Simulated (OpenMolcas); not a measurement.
## Run report: SnN2H4, energy and gradient calculation (part 1 of 2)

System: SnN2H4 (Sn(NH2)2), SMILES [NH2][Sn][NH2].
Method: MP2/def2-SV(P), RHF (OpenMolcas 26.06).

The geometry comes from this level: GFN2-xTB.

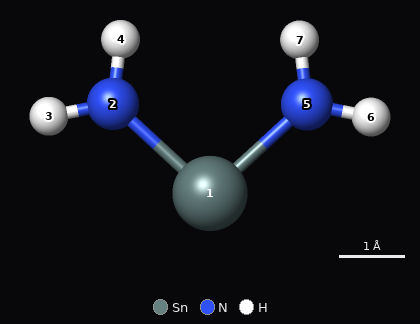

**Figure 1.** The structure as given in the input (ball-and-stick view, seen on its broad side; atoms are numbered from 1 in the order of the input). Sticks mark near contacts.

## The input
```
>>> EXPORT MOLCAS_PRINT=2

&GATEWAY
 BASLIB=$CurrDir
 COORD=input.xyz
 BASIS=def2-SVP
 GROUP=NoSym

&SEWARD

&SCF
 PRORBITALS=1 2

&MBPT2
 FROZEN=6
 GRDT

&ALASKA
```

## File input.xyz
```
7

Sn     0.006530     0.647270    -1.264570
N      1.498510    -0.012540    -0.035880
H      2.488560     0.042320    -0.220400
H      1.377620    -0.461000     0.860060
N     -1.497420     0.042250    -0.022460
H     -2.486630     0.156170    -0.187430
H     -1.387170    -0.414470     0.870670
```

Run on 1 thread of Arm Neoverse V2, 24 GiB of memory available, shared host.

Command:
```bash
export MOLCAS_MEM=1860
pymolcas job.input > job.log
```

## What the program printed
```
--- Start Module: gateway ---

                                              &GATEWAY

                       available to each process: 1.9 GB of memory, 1 thread

 Basis Set     1 Label: SN.DEF2-SVP
 Basis set is read from library:.
 basistype.tbl is not found

 Basis Set     2 Label: N.DEF2-SVP
 Basis set is read from library:.
 basistype.tbl is not found

 Basis Set     3 Label: H.DEF2-SVP
 Basis set is read from library:.
 basistype.tbl is not found

 Basis Set     4 Label: N.DEF2-SVP
 Basis set is read from library:.
 basistype.tbl is not found

 Basis Set     5 Label: H.DEF2-SVP
 Basis set is read from library:.
 basistype.tbl is not found

++    Symmetry information:
      ---------------------

                    Character Table for C1

                             E
                    a        1  x, y, xy, Rz, z, xz, Ry, yz, Rx, I
--

++    Basis set information:
      ----------------------

      Basis set label: SN.DEF2-SVP....ECP.....

      Electronic valence basis set:
      ------------------
      Associated Effective Charge  22.000000 au
      Associated Actual Charge     50.000000 au
      Nuclear Model: Point charge

      Shell  nPrim  nBasis  Cartesian Spherical Contaminant
         s      10       4        X
         p       7       4        X
         d       6       2                 X

      Pseudo Potential specification:
      =======================================

      Number of Core Electrons:  28

      Potential  nTerms
           H       2
         s-H       4
         p-H       6
         d-H       6

      Effective Core Potential specification:
      =======================================

      Basis set label: N.DEF2-SVP.........

      Electronic valence basis set:
      ------------------
      Associated Effective Charge   7.000000 au
      Associated Actual Charge      7.000000 au
      Nuclear Model: Point charge

      Shell  nPrim  nBasis  Cartesian Spherical Contaminant
         s       7       3        X
         p       4       2        X
         d       1       1                 X

      Basis set label: H.DEF2-SVP.........

      Electronic valence basis set:
      ------------------
      Associated Effective Charge   1.000000 au
      Associated Actual Charge      1.000000 au
      Nuclear Model: Point charge

      Shell  nPrim  nBasis  Cartesian Spherical Contaminant
         s       4       2        X

      Basis set label: N.DEF2-SVP.........

      Electronic valence basis set:
      ------------------
      Associated Effective Charge   7.000000 au
      Associated Actual Charge      7.000000 au
      Nuclear Model: Point charge

      Shell  nPrim  nBasis  Cartesian Spherical Contaminant
         s       7       3        X
         p       4       2        X
         d       1       1                 X

      Basis set label: H.DEF2-SVP.........

      Electronic valence basis set:
      ------------------
      Associated Effective Charge   1.000000 au
      Associated Actual Charge      1.000000 au
      Nuclear Model: Point charge

      Shell  nPrim  nBasis  Cartesian Spherical Contaminant
         s       4       2        X
--

++    Molecular structure info:
      -------------------------

                    ************************************************
                    **** Cartesian Coordinates / bohr, angstrom ****
                    ************************************************

     Center  Label                x              y              z                     x              y              z
        1      SN1              0.012340       1.223163      -2.389691              0.006530       0.647270      -1.264570
        2      N2               2.831773      -0.023697      -0.067803              1.498510      -0.012540      -0.035880
        3      H3               4.702697       0.079973      -0.416496              2.488560       0.042320      -0.220400
        4      H4               2.603325      -0.871164       1.625278              1.377620      -0.461000       0.860060
        5      N5              -2.829714       0.079841      -0.042443             -1.497420       0.042250      -0.022460
        6      H6              -4.699050       0.295119      -0.354191             -2.486630       0.156170      -0.187430
        7      H7              -2.621371      -0.783235       1.645328             -1.387170      -0.414470       0.870670

                    ***************************************
                    *    InterNuclear Distances / bohr    *
                    ***************************************

               1 SN1           2 N2            3 H3            4 H4            5 N5            6 H6
    1 SN1      0.000000
    2 N2       3.859408        0.000000
    3 H3       5.215346        1.905961        0.000000
    4 H4       5.217220        1.907069        3.079101        0.000000
    5 N5       3.859278        5.662491        7.541692        5.762257        0.000000
    6 H6       5.215527        7.543007        9.404414        7.655271        1.907341        0.000000
    7 H7       5.219525        5.766152        7.657560        5.225474        1.907060        3.078582

               7 H7
    7 H7       0.000000

                    *******************************************
                    *    InterNuclear Distances / angstrom    *
                    *******************************************

               1 SN1           2 N2            3 H3            4 H4            5 N5            6 H6
    1 SN1      0.000000
    2 N2       2.042311        0.000000
    3 H3       2.759842        1.008591        0.000000
    4 H4       2.760834        1.009178        1.629390        0.000000
    5 N5       2.042242        2.996461        3.990892        3.049255        0.000000
    6 H6       2.759938        3.991588        4.976602        4.050995        1.009321        0.000000
    7 H7       2.762054        3.051316        4.052206        2.765202        1.009173        1.629116

               7 H7
    7 H7       0.000000

                    **************************************
                    *    Valence Bond Angles / degree    *
                    **************************************
                          Atom centers                 Phi
                      3 H3       2 N2       4 H4       107.71
                      6 H6       5 N5       7 H7       107.63
--

            Nuclear Potential Energy            125.50534225 au

--- Stop Module: gateway /rc=_RC_ALL_IS_WELL_ ---

--- Start Module: seward ---

                                              &SEWARD

                       available to each process: 1.9 GB of memory, 1 thread

               SEWARD will generate:
                  Multipole Moment integrals up to order  2
                  Kinetic Energy integrals
                  Nuclear Attraction integrals (point charge)
                  One-Electron Hamiltonian integrals modified with ECP contributions
                  Velocity integrals
                  Pseudo Potential integrals
                  Orbital angular momentum around (  0.0098   0.9619  -1.8794 )
                  Velocity quadrupole around (  0.0098   0.9619  -1.8794 )
                  Two-Electron Repulsion integrals

                   Integrals are discarded if absolute value <: 1.00E-14
                   Integral cutoff threshold is set to       <: 1.00E-16

            Nuclear Potential Energy            125.50534225 au

      Basis set specifications :
      Symmetry species         a
      Basis functions           62

--- Stop Module: seward /rc=_RC_ALL_IS_WELL_ ---
--- Module seward spent 1 second ---

--- Start Module: scf ---

                                                &SCF

                       available to each process: 1.9 GB of memory, 1 thread

++    Input section:
      --------------

      Header of the integral files:

      Cartesian coordinates in angstrom:
      -----------------------------------------------------
      No.  Label        X            Y            Z
      -----------------------------------------------------
       1   SN1        0.00653000   0.64727000  -1.26457000
       2   N2         1.49851000  -0.01254000  -0.03588000
       3   H3         2.48856000   0.04232000  -0.22040000
       4   H4         1.37762000  -0.46100000   0.86006000
       5   N5        -1.49742000   0.04225000  -0.02246000
       6   H6        -2.48663000   0.15617000  -0.18743000
       7   H7        -1.38717000  -0.41447000   0.87067000
      -----------------------------------------------------
      Nuclear repulsion energy =  125.50534225
--

++    Orbital specifications:
      -----------------------

      Symmetry species               1
                                     a
      Frozen orbitals                0
      Occupied orbitals             20
      Secondary orbitals            42
      Deleted orbitals               0
      Total number of orbitals      62
      Number of basis functions     62
--

      Molecular charge                           0.000

++    Optimization specifications:
      ----------------------------

      SCF Algorithm: Conventional
      Minimized density differences are used
      Number of density matrices in core                 5
      Maximum number of NDDO SCF iterations            400
      Maximum number of HF SCF iterations              400
      Threshold for SCF energy change             1.00E-09
      Threshold for density matrix                1.00E-04
      Threshold for Fock matrix                   1.50E-04
      Threshold for linear dependence             1.00E-09
      Threshold at which DIIS is turned on        1.50E-01
      Maximum depth in the DIIS procedure                5
      Maximum depth in the BFGS Hessian update          30
      Threshold at which QNR/C2DIIS is turned on  7.50E-02
      Threshold for Norm(delta) (QNR/C2DIIS)      1.00E-03
      All orbitals punched on: SCFORB
--

      Input vectors read from INPORB
      Orbital file label: *Guess orbitals

++ Convergence information
                                   SCF        iterations: Energy and convergence statistics

Iter     Tot. SCF        One-elec.       Two-elec.     Energy      Max Dij or  Max Fij      DNorm      TNorm      AccCon     Time
         Energy          Energy          Energy        Change      Delta Norm                                                in Sec.
   1  -304.798052140  -754.309923075   324.006528680   0.00E+00    5.96E-01*   1.70E+01*    1.01E+01   1.34E+02   None         0.
   2  -324.335502436  -777.587786654   327.746941964  -1.95E+01*   2.14E-01*   3.41E-01*    5.17E+00   1.35E+02   EDIIS        0.
   3  -324.441545534  -778.932105649   328.985217861  -1.06E-01*   1.60E-01*   7.08E-02*    1.28E+00   1.35E+02   EDIIS        0.
   4  -324.463264849  -776.951180727   326.982573623  -2.17E-02*   4.65E-02*   3.25E-02*    4.34E-01   1.35E+02   EDIIS        0.
   5  -324.477800675  -778.219197151   328.236054221  -1.45E-02*   4.90E-03*   9.71E-03*    9.25E-02   1.35E+02   c2DIIS       0.
   6  -324.479363903  -777.881459267   327.896753109  -1.56E-03*   2.22E-03*   5.89E-04*    1.41E-02   1.35E+02   QNRc2DIIS    0.
   7  -324.479376862  -777.900080882   327.915361765  -1.30E-05*   1.68E-03*   3.68E-04*    3.16E-03   1.35E+02   QNRc2DIIS    0.
   8  -324.479379082  -777.890650643   327.905929306  -2.22E-06*   2.56E-04    1.81E-04*    6.78E-04   1.35E+02   QNRc2DIIS    0.
   9  -324.479379270  -777.893722109   327.909000584  -1.88E-07*   5.45E-05    1.91E-05     1.11E-04   1.35E+02   QNRc2DIIS    0.
  10  -324.479379277  -777.894070051   327.909348519  -6.72E-09*   2.22E-05    6.84E-06     2.82E-05   1.35E+02   QNRc2DIIS    0.
  11  -324.479379277  -777.893814133   327.909092601  -6.21E-10    4.71E-06    1.42E-06     6.82E-04   1.35E+02   QNRc2DIIS    0.

       Convergence after  11 Iterations
--

 *****************************************************************************************************************************
 *                                             SCF/KS-DFT Program, Final results                                             *
 *                                                       Final Results                                                       *
 *****************************************************************************************************************************

::    Total SCF energy                               -324.4793792773
      One-electron energy                            -777.8938141327
      Two-electron energy                             327.9090926009
      Nuclear repulsion energy                        125.5053422545
      Kinetic energy (interpolated)                   193.4612126086
      Virial theorem                                    1.6772322209
      Total spin, S(S+1)                                0.0000000000
      Total spin, S                                     0.0000000000
      Max non-diagonal density matrix element           0.0000071369
      Max non-diagonal Fock matrix element              0.0000003350

      All orbitals with orbital energies smaller than  E(LUMO)+0.5 are printed

++    Molecular orbitals:
      -------------------

      Title: SCF orbitals

      Molecular orbitals for symmetry species 1: a

      Basis set list:
        1 SN1    1s                 14 SN1    2pz                27 N2     1s                 40 N2     3d2+               53 N5     2pz
        2 SN1    1s                 15 SN1    2pz                28 N2     1s                 41 H3     1s                 54 N5     3d2-
        3 SN1    1s                 16 SN1    2pz                29 N2     1s                 42 H3     1s                 55 N5     3d1-
        4 SN1    1s                 17 SN1    3d2-               30 N2     2px                43 H4     1s                 56 N5     3d0
        5 SN1    2px                18 SN1    3d2-               31 N2     2px                44 H4     1s                 57 N5     3d1+
        6 SN1    2px                19 SN1    3d1-               32 N2     2py                45 N5     1s                 58 N5     3d2+
        7 SN1    2px                20 SN1    3d1-               33 N2     2py                46 N5     1s                 59 H6     1s
        8 SN1    2px                21 SN1    3d0                34 N2     2pz                47 N5     1s                 60 H6     1s
        9 SN1    2py                22 SN1    3d0                35 N2     2pz                48 N5     2px                61 H7     1s
       10 SN1    2py                23 SN1    3d1+               36 N2     3d2-               49 N5     2px                62 H7     1s
       11 SN1    2py                24 SN1    3d1+               37 N2     3d1-               50 N5     2py
       12 SN1    2py                25 SN1    3d2+               38 N2     3d0                51 N5     2py
       13 SN1    2pz                26 SN1    3d2+               39 N2     3d1+               52 N5     2pz

  Index Energy  Occupation Coefficients ...

    1  -15.5113    2.0000         45 N5     1s     ( 0.991),

    2  -15.5112    2.0000         27 N2     1s     ( 0.991),
```

Time and hardware: the OpenMolcas run behind this (7 atoms in its input) took 5.1 s of wall time on one thread of Arm Neoverse V2. The machine was shared, so the time is rough.
